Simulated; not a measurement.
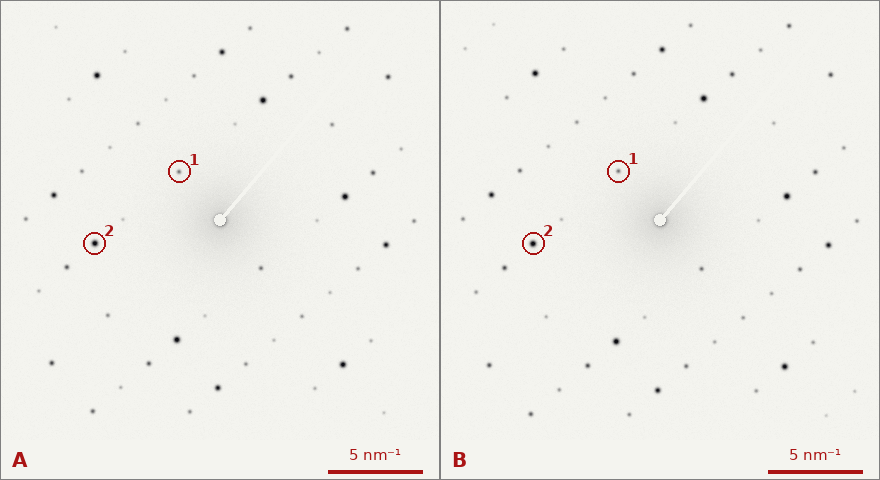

Kinematic electron diffraction patterns (200 kV, B = 0.5 Å², same scale) along [101] of the run's own cell, for the start and the end of one relaxation of Bi3Br2 with the program, DFT PBE, scalar-relativistic, plane waves, PAW. k mesh 6×6×6. The start is a generated model structure, and the relaxation ends in the nearest stationary point of its symmetry, not necessarily the ground state. Spot 1 is -1 0 1 and spot 2 is -1 -3 1 in both.

Start structure:

```
Bi Br
1.0
     2.92590    1.68927   13.28387
    -2.92590    1.68927   13.28387
     0.00000   -3.37853   13.28387
Bi Br
6 4
Direct
  0.57002 0.92998 0.25000
  0.25000 0.57002 0.92998
  0.92998 0.25000 0.57002
  0.42998 0.07002 0.75000
  0.75000 0.42998 0.07002
  0.07002 0.75000 0.42998
  0.35722 0.35722 0.35722
  0.14278 0.14278 0.14278
  0.64278 0.64278 0.64278
  0.85722 0.85722 0.85722
```

**Which pattern belongs to the start structure, and which to the relaxed one?**

B is the start: its cell gives d(1) = 2.926 Å, d(2) = 1.454 Å and an angle of 60.2°. A is the relaxed structure, with d(1) = 2.968 Å (+1.4 %), d(2) = 1.476 Å (+1.5 %) and 60.2°.

**Name reflections whose intensity changes strongly on relaxation.**

2 -2 -2 goes from 8.2 to 3.4 % of the strongest spot.

**What did the relaxation do to the structure and the energy?**

The volume changed by +10.0 % to 43.34 Å³ an atom; with the mean shift removed, the atoms moved by up to 0.21 Å relative to the cell; the space group stayed R-3c (No. 167); the free energy fell by 8.9 meV an atom. Relaxed cell: a = 14.613 Å, b = 14.613 Å, c = 14.613 Å, α = 23.43°, β = 23.43°, γ = 23.43°.

Run time: the PBE cell relaxation behind this (10 atoms in its input) took 14 min on one thread of Intel Xeon Platinum 8259CL (Skylake/Cascade Lake), with a peak memory of 1.1 GiB. Launch command: `dft run input.yaml --threads 1 --pin off --max-ram 2560MiB --backend cpu --events-out ev --progress --plain --runs-dir out`. The host was shared with other jobs. The program was a development build.
